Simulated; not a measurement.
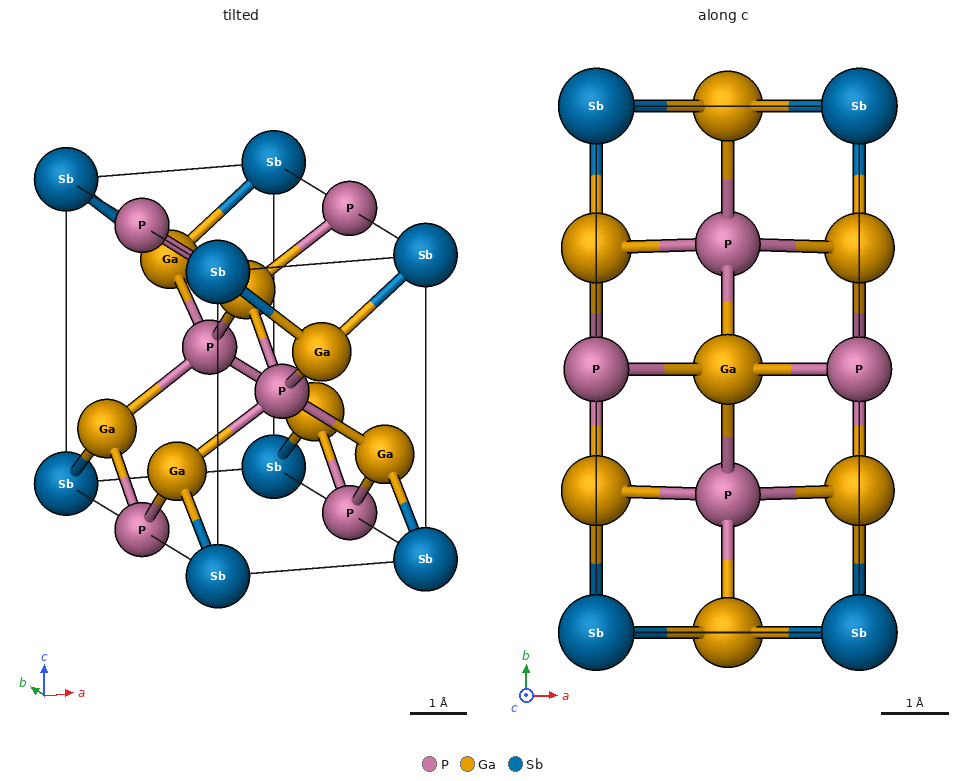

The image is a ball-and-stick drawing of a crystal, viewed slightly off an axis and along the c axis. One conventional unit cell is framed, with atoms on its boundary repeated.

Ga₄SbP₃, space group Pmm2 (No. 25), a = 3.973 Å, b = 7.954 Å, c = 5.610 Å, α = 90.00°, β = 90.00°, γ = 90.00°. It goes back to a structure type filled with these elements by a generator (whether the compound takes this form wasn't checked). Earlier steps of the study, as a rule a relaxation of our own, may have changed the cell and positions, so they can lie some per cent off the listed ones. The program was used for an electronic-structure calculation on it.

This one geometry was computed with an electronic-structure code (DFT, plane waves, PAW) at five levels of theory: r2SCAN, HSE06, PBE with spin-orbit coupling, PBE0 and PBE. It was relaxed beforehand with r2SCAN.

### Which level gives the highest pressure at this volume, and what does that say about its equilibrium volume?

Highest: PBE with spin-orbit coupling (2.3 GPa) and PBE (2.3 GPa), which points to the largest equilibrium volume. Lowest, with the smallest volume: r2SCAN (0.0 GPa) and PBE0 (0.3 GPa). Levels within 0.5 GPa of each other can't be told apart.

### How does the band gap change with the level of theory?

PBE with spin-orbit coupling: a gap of 0.50 eV, direct; PBE: a gap of 0.52 eV, indirect; r2SCAN: a gap of 0.85 eV, indirect; HSE06: a gap of 1.22 eV, indirect; PBE0: a gap of 1.87 eV, indirect.

### Collect the results in a table.

| level | cutoff (eV) | k-mesh of the run's cell | gap (eV) | pressure (GPa) |
| --- | --- | --- | --- | --- |
| r2SCAN | 500 | 6×4×4 | 0.85 | 0.0 |
| HSE06 | 420 | 4×2×4 | 1.22 | 0.6 |
| PBE with spin-orbit coupling | 420 | 6×4×4 | 0.50 | 2.3 |
| PBE0 | 420 | 4×2×4 | 1.87 | 0.3 |
| PBE | 420 | 6×4×4 | 0.52 | 2.3 |

Gaps are taken on the k-mesh, the band path or extra points of each run.

Timing: 5 timed runs behind this (inputs of 8 atoms) took 24 s to 2.9 min of wall time each (median 95 s), on 4 threads of Arm Neoverse V1. Among them: r2SCAN single point, 24 s; PBE band structure, 28 s; HSE06 single point, 2.8 min; PBE0 single point, 2.9 min. Launch command: `dft run input.yaml --threads 4 --pin off --max-ram 6451MiB --backend cpu --events-out ev --progress --plain --runs-dir out`. The times give a sense of scale, and aren't a controlled comparison. The hosts were shared, and the program was a development build.
